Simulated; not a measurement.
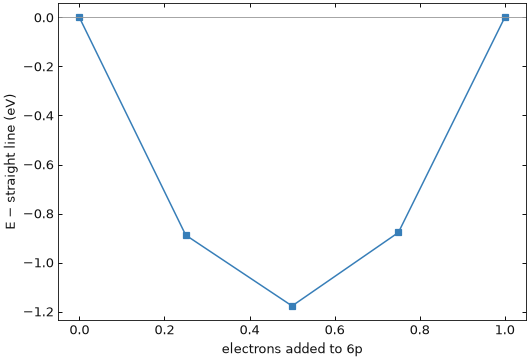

Level of theory: Dirac Kohn-Sham, PBE, spin-unpolarised, spherical densities, finite nucleus. Computed with the in-house radial solver. The occupation of the 6p shell is varied from Fr²⁺ ([Xe] 4f14 5d10 6s2 6p5 (open shells shared over both j by 2j + 1)) to Fr⁺ ([Rn]), with spherical fractional occupations. The plot shows the total energy less the straight line between the end points.

Is the energy convex or concave in the occupation, and by how much?

The curve is convex (below the straight line), with the largest deviation among the points computed, −1.18 eV, at 0.5. The end points differ by 22.4 eV, the energy to take the electron out. Convexity is the mark of the delocalisation error, which puts fractional charges too low; for p, d and f shells the spherical spreading of the fraction adds to it.

Time and hardware: 5 timed runs behind this took 0.18 to 0.19 s of wall time each (median 0.19 s), on one thread (processor not recorded).
